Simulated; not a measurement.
# BNO$_{2}$ (SMILES O=BN=O) (triplet): what the fields show

The calculation's input:

```
crystal:
  periodic: [false, false, false]
  atoms:
    - {symbol: B, position_ang: [0.642526, 0.168915, -0.415385]}
    - {symbol: N, position_ang: [-0.115378, 1.292842, -0.134708]}
    - {symbol: O, position_ang: [1.389297, -0.742364, -0.693812]}
    - {symbol: O, position_ang: [-1.164775, 1.703647, 0.264865]}
basis:
  gaussian:
    orbitals: def2-TZVPD
magnetization:
  spin_polarized: true
  initial_magnetization: 2
hamiltonian:
  xc: {name: PBE0}
output: {forces: true, orbitals: {seedname: orbitals}}
```

Command:

```sh
dft run input.yaml --threads 1 --pin off --max-ram 2610MiB --events-out events.jsonl --progress --plain --runs-dir runs
```

Geometry: PBE0-D3(BJ)/def2-SVP.

Level of theory: isolated molecule in a Gaussian basis; Kohn-Sham density functional theory, functional PBE0.

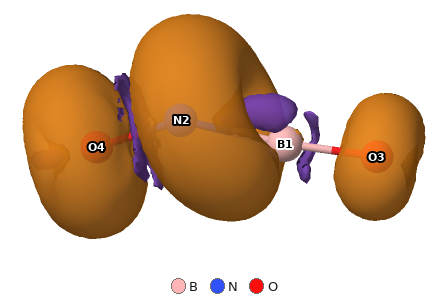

Figure 1. Isosurfaces of the spin density at +0.02 (orange) and −0.02 e/Å³ (purple), seen at a tilt.

Question: Describe the spin distribution.

Answer: The unpaired spin (2 electrons) lies mostly on O4 (about 0.9), N2 (about 0.8), O3 (about 0.2) and B1 (about 0.1), in electrons by Hirshfeld's partition.

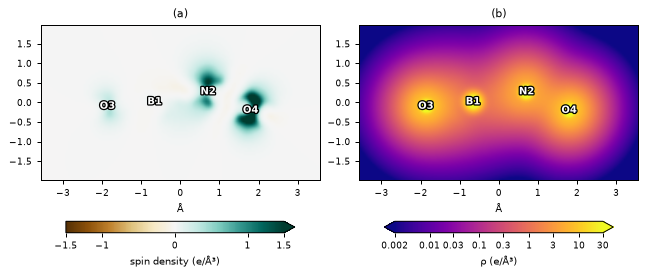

Figure 2. (a) spin density (α minus β); (b) total electron density on the molecular plane.

Question: Interpret the plot.

Answer:
- The plane passes through B, N and O nuclei.
- N–O (1.20 Å): ρ at the midpoint is about 3.6 e/Å³.
- B–O (1.21 Å): ρ at the midpoint is about 3 e/Å³.
- B–N (1.38 Å): ρ is about 1.9 e/Å³ halfway.

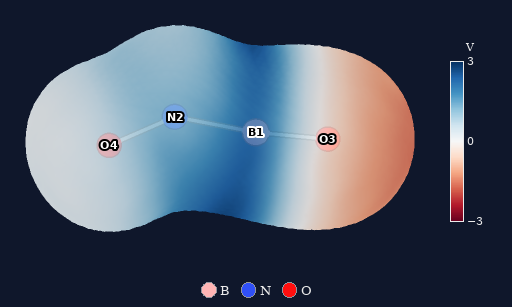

Figure 3. The electrostatic potential painted on the density surface at 0.004 e/bohr³, seen across its widest extent; the colour scale runs from red (negative) to blue (positive).

Question: Which sites attract a positive test charge, and which a negative one?

Answer: A positive charge is drawn to the negative regions and a negative charge to the positive ones. The most negative region (about −1.6 V) lies over O3, the most positive (about +2.6 V) over B1. O3 is a likely acceptor of a hydrogen bond.

Question: How polar is the molecule by this calculation?

Answer: Its dipole moment is 1.97 D.

The run behind this (4 atoms in its input) took 6.6 s of wall time on one thread of Arm Neoverse V1. The host was shared, so the time is rough. The program was a development build.
